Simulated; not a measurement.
# ZrTi5N6: a closer look at a trial structure

The task, for ZrTi5N6: compute bands, density of states and charges, tighten the relaxation and compute its phonons.

Program: an electronic-structure code. Level of theory: DFT PBE, scalar-relativistic, plane waves, PAW. These are calculated values, not measurements.

1 further run of the same task is left out (it didn't finish).

## (1) The structure to begin with

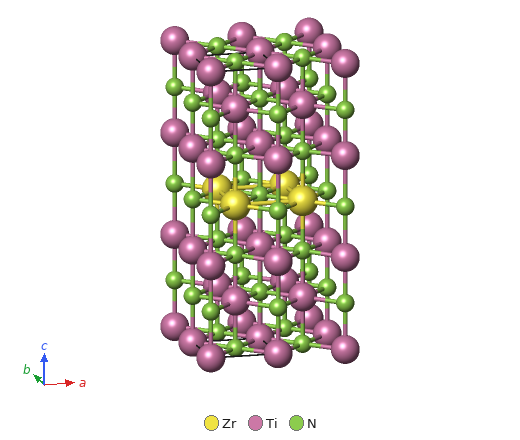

Start, viewed slightly off an axis; zirconium yellow, titanium pink, nitrogen green. 2×2×1 cells are drawn. Atoms on the faces are drawn again on the opposite ones.

Coordinates:

```
Zr Ti N
1.0
     3.05976    0.00000    0.00000
     0.00000    3.05976    0.00000
     0.00000    0.00000   12.93722
Zr Ti N
1 5 6
Direct
  0.50000 0.50000 0.50000
  0.00000 0.00000 0.67798
  0.00000 0.00000 0.32202
  0.50000 0.50000 0.16366
  0.00000 0.00000 0.00000
  0.50000 0.50000 0.83634
  0.00000 0.00000 0.83777
  0.50000 0.50000 0.67393
  0.00000 0.00000 0.50000
  0.50000 0.50000 0.32607
  0.00000 0.00000 0.16223
  0.50000 0.50000 0.00000
```

The cell was relaxed beforehand at this level, from a generated guess; it is a trial structure. At a tolerance of 0.05 Å it has space group P4/mmm (No. 123); it has 10.09 Å³/atom, an uncorrected energy of -1.68 eV/atom over the elements.

## (2) Bands, states and charges

input.yaml

```yaml
crystal:
  lattice:
    - [3.0597589521, 0.0, 0.0]
    - [0.0, 3.0597589521, 0.0]
    - [0.0, 0.0, 12.9372187848]
  atoms:
    - { symbol: Zr, position: [0.5, 0.5, 0.5] }
    - { symbol: Ti, position: [0.0, 0.0, 0.677983515] }
    - { symbol: Ti, position: [0.0, 0.0, 0.322016485] }
    - { symbol: Ti, position: [0.5, 0.5, 0.1636592618] }
    - { symbol: Ti, position: [0.0, 0.0, 0.0] }
    - { symbol: Ti, position: [0.5, 0.5, 0.8363407382] }
    - { symbol: "N", position: [0.0, 0.0, 0.8377713049] }
    - { symbol: "N", position: [0.5, 0.5, 0.673929592] }
    - { symbol: "N", position: [0.0, 0.0, 0.5] }
    - { symbol: "N", position: [0.5, 0.5, 0.326070408] }
    - { symbol: "N", position: [0.0, 0.0, 0.1622286951] }
    - { symbol: "N", position: [0.5, 0.5, 0.0] }
basis:
  ecutwfc: 420
kpoints:
  mp_grid: { grid: [12, 12, 4] }
  band_path:
    path:
      - [[0.0, 0.0, 0.0], [0.0, 0.5, 0.0], [0.5, 0.5, 0.0], [0.0, 0.0, 0.0], [0.0, 0.0, 0.5], [0.0, 0.5, 0.5], [0.5, 0.5, 0.5], [0.0, 0.0, 0.5]]
      - [[0.0, 0.5, 0.0], [0.0, 0.5, 0.5]]
      - [[0.5, 0.5, 0.0], [0.5, 0.5, 0.5]]
    npoints: 10
hamiltonian:
  xc: pbe
scf:
  occupations: { method: gaussian, width: 0.1 }
  n_extra_bands: 30
output:
  forces: true
  stress: true
  eigenvalues: true
  populations: true
  dos: { projected: true, de: 0.02, nscf_kmesh: { grid: [15, 15, 5] } }
  bader: false
  write_density: true
  write_potential: true
  elf: true
  volumetric_format: npy
```

Run with:

```bash
$ dft run input.yaml --threads 1 --pin off --max-ram 2560MiB --backend cpu --events-out ev --progress --plain --runs-dir out
```

The program printed:

```text
Warning: RAYON_NUM_THREADS=1 ignored (pool sized by the plan → 1); use --threads N
scf.n_extra_bands = 30 over 51 filled bands (N_el = 102.0): the run solves 81 bands
Engine: dft, x86_64-unknown-linux-gnu
Pseudopotentials: kind: paw
Pseudopotential: Zr, paw, valence charge 12, recommended cutoff 420 eV (normal), Zr.paw
Pseudopotential: Ti, paw, valence charge 12, recommended cutoff 420 eV (normal), Ti.paw
Pseudopotential: N, paw, valence charge 5, recommended cutoff 420 eV (normal), N.paw
Functional definition: PBE
  parameter kappa = 0.804
  parameter beta = 0.06672455060314922
  exchange = pbe_x(kappa = kappa, mu = beta*pi^2/3)
  correlation = pbe_c(beta = beta)
Crystal: 12 atoms, lattice volume = 121.120 Å³
Basis set: ecut = 420 eV, 2355 PW (Γ), exchange–correlation on 48×48×180 points (8 copies of the dense FFT grid, shifted against one another)
Bands: 81, of which v1, the nominal top of the filled ones, is band 51 counted from 1 (50 counted from 0)
Symmetry: 16 space group operations
Space group: P4/mmm (ITA 123), of the structure as read, at distance tolerance 4.9e-5 Å
k-points: 84 of 576
Non-local potential: Zr, projectors of the file, l = 0: 3, l = 1: 2, l = 2: 2, l = 3: 2
Non-local potential: Ti, projectors of the file, l = 0: 3, l = 1: 2, l = 2: 3, l = 3: 1
Non-local potential: N, projectors of the file, l = 0: 2, l = 1: 2, l = 2: 1
PAW form: soft (Blöchl's): semilocal exchange-correlation on the pseudo side does not see the compensation charge
PAW one-centre angular grid: Zr, 590 points (default); XC on 64 Gauss nodes
PAW one-centre angular grid: Ti, 590 points (default); XC on 64 Gauss nodes
PAW one-centre angular grid: N, 110 points (default); XC on 64 Gauss nodes
Initial density: superposition of atomic densities (neutral atoms: chi_scale 0, normalization atom), corrected by the library's trained network
Initial wavefunctions: pseudopotential atomic-orbital guess
Functional: x = pbe(κ = 0.804, μ = 0.2195149727645171), c = pbe(β = 0.06672455060314922)
SCF iter   1: F=—  HF=-19006.387451 eV  |F-HF|=—  |Δ(HF+E_count)|=         —  Δρ=2.73e-3  dr2=1.03e-2  ethr=1.77e-3  ⟨swp⟩=5.1  Hψ=24897  notcnv=0  defer=343
preconditioner: auto → Kerker (q_TF=auto, 2.651 Å⁻¹)  [metal: Δε(μ)=0.019 eV  Ē_g=10.208 eV  σ=0.100 eV  W_gap=0.11  n_scr=38 (ndim 8)  ℏωp=24.8 eV  f_vac=0.000  D(μ)=4.63/eV (n_scr^D=38)]
SCF iter   2: F=—  HF=-19006.385961 eV  |F-HF|=—  |Δ(HF+E_count)|=   1.49e-3  Δρ=1.48e-3  dr2=3.46e-3  ethr=1.01e-5  ⟨swp⟩=1.0  Hψ=7918  notcnv=0  defer=396
SCF iter   3: F=—  HF=-19006.385722 eV  |F-HF|=—  |Δ(HF+E_count)|=   2.40e-4  Δρ=2.51e-4  dr2=1.32e-4  ethr=3.40e-6  ⟨swp⟩=2.0  Hψ=6656  notcnv=0  defer=396
SCF iter   4: F=—  HF=-19006.385695 eV  |F-HF|=—  |Δ(HF+E_count)|=   2.62e-5  Δρ=6.81e-5  dr2=1.08e-5  ethr=1.30e-7  ⟨swp⟩=2.0  Hψ=7894  notcnv=0  defer=396
SCF iter   5: F=—  HF=-19006.385652 eV  |F-HF|=—  |Δ(HF+E_count)|=   4.31e-5  Δρ=2.09e-5  dr2=1.02e-6  ethr=1.05e-8  ⟨swp⟩=2.1  Hψ=8689  notcnv=0  defer=396
SCF iter   6: F=-19006.385652 eV  HF=-19006.385652 eV  |F-HF|=2.78e-8  |Δ(HF+E_count)|=   4.42e-8  Δρ=4.35e-6  dr2=3.70e-8  ethr=9.80e-11  ⟨swp⟩=11.4  Hψ=42076  notcnv=0
SCF 1 converged in 6 iterations: F = -19006.385652 eV  dr2 = 3.70e-8
NSCF: frozen V_eff on 93 k-points
NSCF: frozen V_eff on 108 k-points
SCF converged after 6 iterations
Free energy (F): -19006.385652 eV
Harris-Foulkes:  -19006.385652 eV  (|F-HF|=2.78e-8)
Internal energy: -19006.362548 eV  (E = F + TS)
E sigma→0 (E₀):  -19006.374100 eV
Entropy (-TS):   -0.023104 eV (-1.925 meV/atom)
Fermi energy:    16.958014 eV
--- Per-component energies (eV) ---
  E_band       = -507.767448
  E_kinetic    = 2498.188131
  E_local      = -4751.502942  (includes V_loc(G=0)·N_el)
  E_nonlocal   = 380.089218
  E_hartree    = 1841.863944
  E_xc         = -1022.707974
  E_vxc        = -1277.163288  (∫ρ·V_xc dr)
  E_paw        = -8950.273248  (= ΣΔE_a)
  E_vpaw       = -1041.113236  (= ΣTr[D̂ρ^β])
  E_aug_tail   = 0.001138  (compensation charges beyond the density's cutoff)
  E_ewald      = -9002.020814
  E_smearing   = -0.023104  (= −TS)
  E_closure    = 0.000000  (closes the sum)
  Σ components = -19006.385652   (vs F -19006.385652, Δ=0.00e0)
--- Forces (eV/Å), atoms counted from 1 ---
  atom   1  Zr     0.00000000    -0.00000000     0.00000000
  atom   2  Ti     0.00000000     0.00000000     0.00011293
  atom   3  Ti     0.00000000     0.00000000    -0.00011293
  atom   4  Ti     0.00000000     0.00000000     0.00006880
  atom   5  Ti    -0.00000000     0.00000000     0.00000000
  atom   6  Ti     0.00000000     0.00000000    -0.00006880
  atom   7  N      0.00000000     0.00000000    -0.00050963
  atom   8  N      0.00000000     0.00000000    -0.00196192
  atom   9  N      0.00000000    -0.00000000     0.00000000
  atom  10  N      0.00000000     0.00000000     0.00196192
  atom  11  N      0.00000000     0.00000000     0.00050963
  atom  12  N      0.00000000     0.00000000     0.00000000
  max |Σ_I F_I| component: 2.64e-29 eV/Å
--- Stress (GPa, compression-positive) ---
        0.022490       0.000000       0.000000
        0.000000       0.022490       0.000000
        0.000000       0.000000       0.024619
  P = ⅓ Tr σ = 0.0232 GPa (0.232 kbar)
--- Band table (eV; the first three rows and the last of 84) ---
  k-point 0: bands = ["-40.9195", "-40.8694", "-40.8591", "-40.7981", "-40.7882", "-32.2156", "-17.3733", "-17.2748", "-17.1946", "-17.1200", "-17.1200", "-17.0709", "-17.0709", "-17.0338", "-17.0338", "-17.0137", "-16.9544", "-16.9544", "-16.9374", "-16.9325", "-16.9325", "-10.5346", "-10.0132", "-10.0132", "0.1027", "0.7085", "0.7500", "1.2190", "1.4453", "1.4746", "10.7299", "10.8196", "11.4939", "11.8021", "12.1564", "13.5505", "13.5505", "13.5934", "13.5934", "13.7974", "13.7974", "13.8579", "13.8846", "13.8846", "14.1343", "14.1343", "14.3733", "14.4526", "14.7727", "14.7979", "14.7979", "15.5157", "15.8008", "16.3883", "16.3883", "16.4527", "17.4669", "17.5881", "17.6509", "17.7212", "17.7212", "17.9244", "18.2876", "18.3199", "18.3199", "18.4623", "19.2489", "19.2497", "19.2497", "19.2535", "19.2535", "19.9210", "20.2150", "20.5121", "20.5123", "20.5123", "20.6420", "21.5264", "22.1699", "23.8266", "23.8335"]
  k-point 1: bands = ["-40.9195", "-40.8694", "-40.8591", "-40.7981", "-40.7882", "-32.2156", "-17.3732", "-17.2755", "-17.1936", "-17.1199", "-17.1199", "-17.0711", "-17.0711", "-17.0337", "-17.0337", "-17.0146", "-16.9545", "-16.9545", "-16.9369", "-16.9324", "-16.9324", "-10.5346", "-10.0132", "-10.0132", "0.1440", "0.5012", "0.9488", "1.2301", "1.3971", "1.4791", "10.7452", "10.9458", "11.3468", "11.4225", "12.7713", "13.5590", "13.5590", "13.5969", "13.5969", "13.7290", "13.7290", "13.8826", "13.9116", "13.9116", "14.2056", "14.2337", "14.2337", "14.3997", "14.6711", "14.6874", "14.6874", "15.3110", "15.9796", "16.4029", "16.5384", "16.5384", "17.4579", "17.4579", "17.4706", "17.6401", "17.8828", "17.9395", "18.2719", "18.4702", "18.5287", "18.5287", "19.0477", "19.1793", "19.1793", "19.2740", "19.2740", "20.0199", "20.2149", "20.5067", "20.5067", "20.5150", "20.6177", "21.6469", "22.1659", "23.0106", "24.6655"]
  k-point 2: bands = ["-40.9194", "-40.8695", "-40.8590", "-40.7981", "-40.7882", "-32.2156", "-17.3731", "-17.2762", "-17.1926", "-17.1199", "-17.1199", "-17.0712", "-17.0712", "-17.0335", "-17.0335", "-17.0154", "-16.9546", "-16.9546", "-16.9364", "-16.9323", "-16.9323", "-10.5346", "-10.0132", "-10.0132", "0.2200", "0.3593", "1.0554", "1.2733", "1.3138", "1.4789", "10.8841", "10.9897", "11.1072", "11.3010", "13.5726", "13.5726", "13.6004", "13.6004", "13.6125", "13.6158", "13.6786", "13.6786", "13.9196", "13.9196", "13.9198", "14.1084", "14.4519", "14.4519", "14.4580", "14.4580", "14.8832", "15.0864", "16.1422", "16.3127", "16.7703", "16.7703", "17.1633", "17.1633", "17.4746", "17.6295", "17.9548", "18.2562", "18.2806", "18.4771", "18.7100", "18.7100", "18.7399", "19.0978", "19.0978", "19.2787", "19.2787", "20.1098", "20.2149", "20.5010", "20.5010", "20.5026", "20.6005", "21.8468", "22.1626", "22.5496", "25.1919"]
  k-point 83: bands = ["-40.8497", "-40.7935", "-40.7935", "-40.7741", "-40.7739", "-32.0230", "-17.3879", "-17.3879", "-17.3242", "-17.3242", "-17.2534", "-17.2534", "-17.1758", "-17.1423", "-17.1423", "-17.1069", "-17.1043", "-17.1013", "-17.1013", "-17.0761", "-17.0659", "-10.8045", "-10.8045", "-10.3239", "1.0186", "1.4643", "1.5387", "1.5980", "1.7425", "1.9972", "11.1232", "11.1232", "11.2913", "11.2913", "11.4474", "11.4474", "11.6150", "11.6508", "12.0529", "12.0529", "12.6669", "12.6669", "12.9451", "13.0535", "13.2077", "13.2924", "13.3703", "13.3703", "15.0773", "15.0773", "15.2634", "15.2634", "17.8541", "17.8541", "18.1255", "18.1255", "18.8362", "18.9839", "19.1169", "19.1282", "19.1580", "19.1590", "19.1603", "19.1624", "19.2322", "19.2322", "19.3648", "19.6284", "19.6284", "19.7376", "20.0715", "20.3177", "20.4390", "20.5942", "20.6089", "22.8025", "22.9757", "23.5179", "26.4989", "27.4791", "27.5432"]
--- Löwdin populations: 12 sites ---
  site symbol       q [e]
     0     Zr     11.2546
     1     Ti     11.1404
     2     Ti     11.1404
     3     Ti     11.1457
     4     Ti     11.1281
     5     Ti     11.1457
     6      N      5.7832
     7      N      5.7851
     8      N      5.7187
     9      N      5.7851
    10      N      5.7832
    11      N      5.8052
  spilling = 0.003770 (of n_electrons = 102.000000)
```

Wall time 69 s (1 thread of Intel Xeon 6975P-C (Granite Rapids), shared host); peak memory 1 GiB.

By site:

```csv
atom,Löwdin electrons
Zr1,11.25
Ti2,11.14
Ti3,11.14
Ti4,11.15
Ti5,11.13
Ti6,11.15
N7,5.78
N8,5.78
N9,5.72
N10,5.78
N11,5.78
N12,5.81
```

The Löwdin counts miss 0.38 of the 102 electrons, which the atomic orbitals do not span, so they are no charges.

bands.tsv at the labelled points (eV, zero at the Fermi level; the bands nearest the Fermi level):

```tsv
point	band 49	band 50	band 51	band 52	band 53	band 54	band 55	band 56
Γ	-2.19	-2.16	-2.16	-1.44	-1.16	-0.57	-0.57	-0.51
X	0.81	1.04	1.31	1.33	1.41	1.42	1.44	1.46
M	-2.99	-2.99	-0.57	-0.57	-0.11	-0.11	1.53	1.79
Γ	-2.19	-2.16	-2.16	-1.44	-1.16	-0.57	-0.57	-0.51
Z	-2.50	-2.50	-2.08	-1.87	-0.82	-0.65	-0.19	-0.19
R	0.94	1.05	1.08	1.09	1.22	1.31	1.42	1.42
A	-1.88	-1.88	-1.70	-1.70	0.90	0.90	1.17	1.17
Z	-2.50	-2.50	-2.08	-1.87	-0.82	-0.65	-0.19	-0.19
X	0.81	1.04	1.31	1.33	1.41	1.42	1.44	1.46
R	0.94	1.05	1.08	1.09	1.22	1.31	1.42	1.42
M	-2.99	-2.99	-0.57	-0.57	-0.11	-0.11	1.53	1.79
A	-1.88	-1.88	-1.70	-1.70	0.90	0.90	1.17	1.17
```

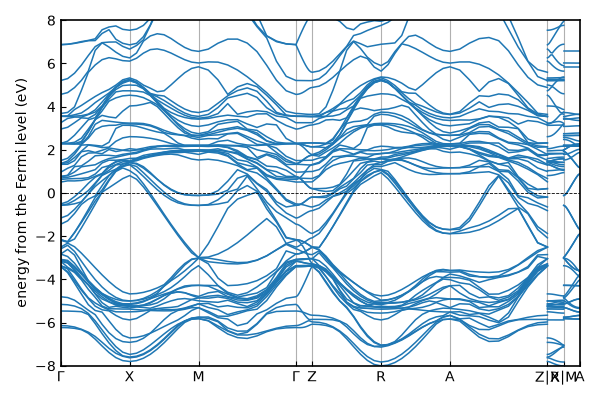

Bands along the path. Deeper bands lie below the window drawn.

States per cell in windows of 1 eV, from dos.tsv and pdos.tsv (zero at the Fermi level):

```
from  to  total  Zr 4d  Ti 3d  N 2p
  -8  -7   1.78   0.14   0.36  0.97
  -7  -6   6.69   0.38   1.21  4.14
  -6  -5  11.21   0.71   2.56  7.37
  -5  -4  11.64   0.46   3.20  7.61
  -4  -3   4.30   0.19   0.88  3.08
  -3  -2   0.77   0.05   0.29  0.41
  -2  -1   1.69   0.16   1.12  0.37
  -1   0   3.86   0.28   2.91  0.58
   0   1   7.07   0.41   5.64  0.84
   1   2  14.10   0.45  12.04  1.28
   2   3  11.46   1.09   8.48  1.45
   3   4   9.96   1.96   5.13  1.72
   4   5   6.61   0.61   3.59  1.78
   5   6   2.11   0.58   0.61  0.49
```

A further 60 or so states lie below the table's range.

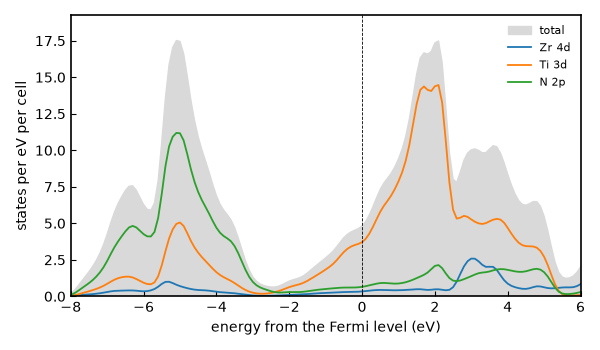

Total and projected density of states, smoothed over about 0.40 eV.

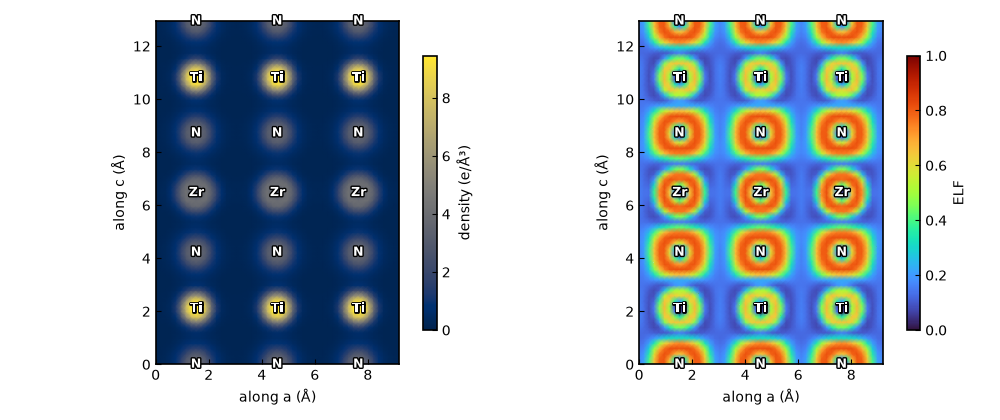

Density (left) and ELF (right) in a lattice plane of the grid's cell (edges 3.06 and 12.94 Å, at 0.500 of the third edge), which holds Zr and Ti and N. Only atoms in the plane are labelled. Both are smooth fields of the valence electrons: close to the nuclei they are not physical.

Maxima of ELF outside the ion cores: 0.82 in the shell around N, 0.6 Å from N.

## (3) Changed: ecutrho_ratio 8, occupations.width 0.15

input.yaml

```yaml
crystal:
  lattice:
    - [3.0597589521, 0.0, 0.0]
    - [0.0, 3.0597589521, 0.0]
    - [0.0, 0.0, 12.9372187848]
  atoms:
    - { symbol: Zr, position: [0.5, 0.5, 0.5] }
    - { symbol: Ti, position: [0.0, 0.0, 0.677983515] }
    - { symbol: Ti, position: [0.0, 0.0, 0.322016485] }
    - { symbol: Ti, position: [0.5, 0.5, 0.1636592618] }
    - { symbol: Ti, position: [0.0, 0.0, 0.0] }
    - { symbol: Ti, position: [0.5, 0.5, 0.8363407382] }
    - { symbol: "N", position: [0.0, 0.0, 0.8377713049] }
    - { symbol: "N", position: [0.5, 0.5, 0.673929592] }
    - { symbol: "N", position: [0.0, 0.0, 0.5] }
    - { symbol: "N", position: [0.5, 0.5, 0.326070408] }
    - { symbol: "N", position: [0.0, 0.0, 0.1622286951] }
    - { symbol: "N", position: [0.5, 0.5, 0.0] }
basis:
  ecutwfc: 420
  ecutrho_ratio: 8
kpoints:
  mp_grid: { grid: [12, 12, 4] }
hamiltonian:
  xc: pbe
scf:
  occupations: { method: gaussian, width: 0.15 }
output:
  forces: true
  eigenvalues: true
  stress: true
```

Run with:

```bash
$ dft run input.yaml --threads 1 --pin off --max-ram 2560MiB --backend cpu --events-out ev --progress --plain --runs-dir out
```

The program printed, shortened:

```text
Warning: RAYON_NUM_THREADS=1 ignored (pool sized by the plan → 1); use --threads N
[...]
[... 5 set-up lines as earlier in the session ...]
[...]
Crystal: 12 atoms, lattice volume = 121.120 Å³
[...]
  atom   5  Ti    -0.00000000     0.00000000     0.00000000
  atom   6  Ti     0.00000000     0.00000000    -0.00357312
  atom   7  N      0.00000000     0.00000000     0.00255442
  atom   8  N      0.00000000     0.00000000    -0.00199043
[...]
--- Stress (GPa, compression-positive) ---
        0.045974       0.000000       0.000000
        0.000000       0.045974       0.000000
        0.000000       0.000000       0.054967
  P = ⅓ Tr σ = 0.0490 GPa (0.490 kbar)
--- Band table (eV; the first three rows and the last of 84) ---
[...]
```

It took 21 s on 1 thread of Intel Xeon 6975P-C (Granite Rapids), shared host; peak memory 0.84 GiB.

```csv
run,ending,energy change,pressure (GPa),gap (eV),force (eV/Å),cycles,time
step 2,converged,0,0.0,0.00,0.00,6,69 s
variant,converged,0.0 meV/atom (σ→0),0.0,0.00,0.00,7,21 s
```

Changing the numerical grids and smearing hardly moves the energy: 0.0 meV/atom.

(Part 1 of 3 ends here.)
